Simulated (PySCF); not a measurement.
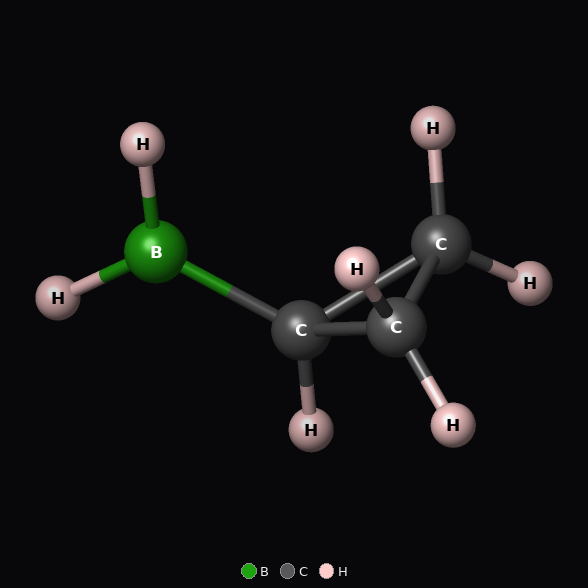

Ball-and-stick drawing of a structure. Every bond is drawn as one stick, whatever its order.

The geometry was computed by an optimisation with GFN2-xTB. No frequency run is at hand to confirm it as a minimum.

Which formula does it have?

Answer. C₃H₇B, 11 atoms: 3 carbon, 7 hydrogen and 1 boron.

Does it have rings?

Answer. Independent rings (smallest set): 1 of 3 members.

Count the bonded pairs by element.

Answer. 5 C–H, 3 C–C, 2 B–H, 1 C–B.

The parts below concern this one geometry. Atoms keep their numbers from picture to picture.

Geometry

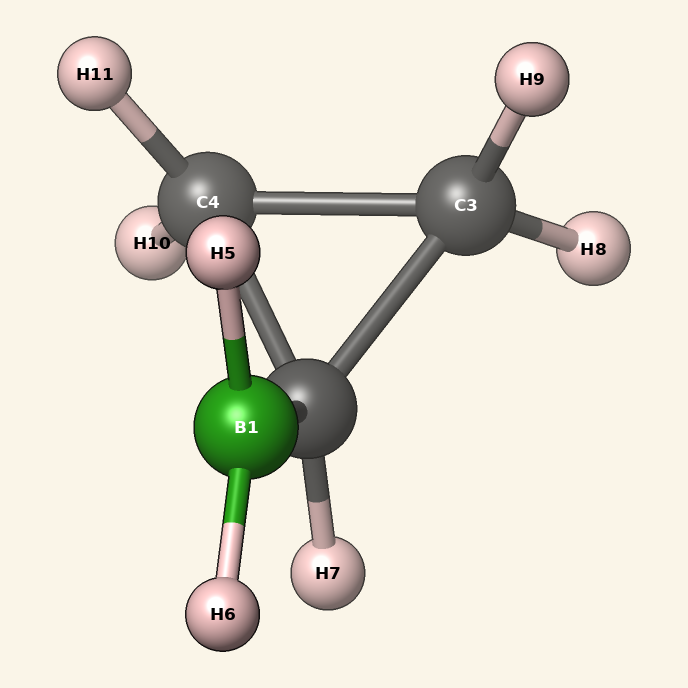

C2 lies behind B1. The molecule seen a little off the B1–C2 bond, B1 in front. Depth is shown by fading: the farther an atom, the more it takes the colour of the background. No frequency run is at hand to confirm it as a minimum.

What is the torsion angle H5–B1–C2–C3? The sign is positive where the front bond must turn clockwise to cover the back bond.

Answer. 34°, synclinal (gauche).

Bond orders

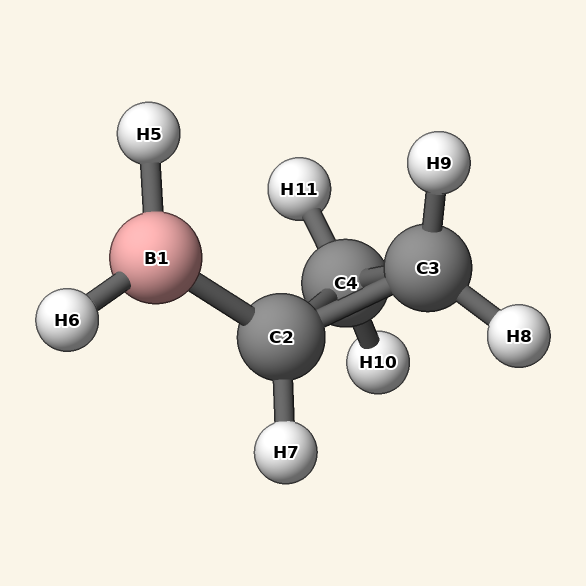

The thickness of each stick grows with its Mayer bond order. No frequency run is at hand to confirm it as a minimum. Method: PBE0/pcSseg-1 (PySCF 2.14.0).

List the Mayer bond orders of B1–C2, B1–H5, B1–H6, C2–C3, C2–H7, C3–C4, C3–H8, C3–H9 (one bond of each equivalent set).

```json
{"bond": "B1–C2", "Mayer order": "1.05", "length (Å)": "1.535"}
{"bond": "B1–H5", "Mayer order": "0.97", "length (Å)": "1.170"}
{"bond": "B1–H6", "Mayer order": "0.99", "length (Å)": "1.170"}
{"bond": "C2–C3", "Mayer order": "0.91", "length (Å)": "1.525"}
{"bond": "C2–H7", "Mayer order": "0.95", "length (Å)": "1.085"}
{"bond": "C3–C4", "Mayer order": "1.00", "length (Å)": "1.477"}
{"bond": "C3–H8", "Mayer order": "0.96", "length (Å)": "1.080"}
{"bond": "C3–H9", "Mayer order": "0.96", "length (Å)": "1.079"}
```

NMR shielding

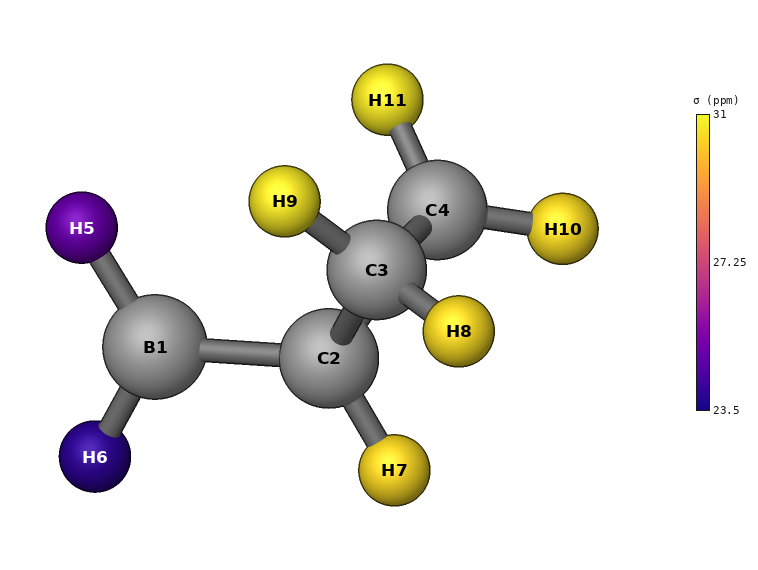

Atoms are coloured by their isotropic NMR shieldings (H only, the others grey). No frequency run is at hand to confirm it as a minimum. Method: GIAO PBE0/pcSseg-1 NMR shielding, non-relativistic, gas phase (PySCF 2.14.0).

Which H atom is the most shielded (lowest chemical shift)?

Answer. H9, H11 (30.69 ppm).

Which H atom is the least shielded (highest chemical shift)?

Answer. H6 (23.92 ppm).

How wide is the range of H shifts?

Answer. 6.77 ppm.

Give the isotropic NMR shieldings of the H atoms atom by atom.

```
atom  σ (ppm)
  H5    24.91
  H6    23.92
  H7    30.42
  H8    30.49
  H9    30.69
 H10    30.49
 H11    30.69
```

Electronic properties

No frequency run is at hand to confirm it as a minimum. Level of theory: PBE0/pcSseg-1, gas phase (PySCF 2.14.0).

Predict the main results.

- dipole moment: 1.13 D
- HOMO energy (Kohn–Sham orbital): −8.39 eV
- LUMO energy (Kohn–Sham orbital): −1.13 eV
- HOMO–LUMO gap: 7.25 eV

Charges

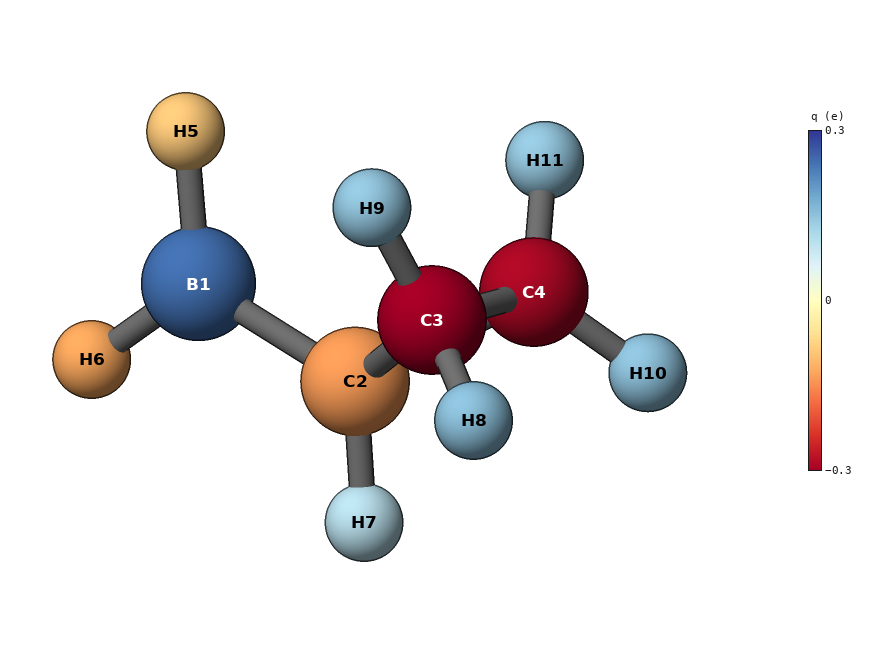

Atoms are coloured by their ESP-fitted charges. No frequency run is at hand to confirm it as a minimum. Level of theory: PBE0/pcSseg-1, gas phase (PySCF 2.14.0).

List the ESP-fitted charges.

```csv
atom,value (e)
B1,0.24
C2,−0.14
C3,−0.30
C4,−0.29
H5,−0.09
H6,−0.12
H7,0.10
H8,0.15
H9,0.14
H10,0.15
H11,0.14
```

The geometry is semi-empirical. Around B such bond lengths and angles can be off by a tenth of an ångström or more and by several degrees, and values that hang on the shape move with them.

The PBE0/pcSseg-1 NMR shielding run behind this (11 atoms in its input) took 6 s of wall time on one thread (processor not recorded).
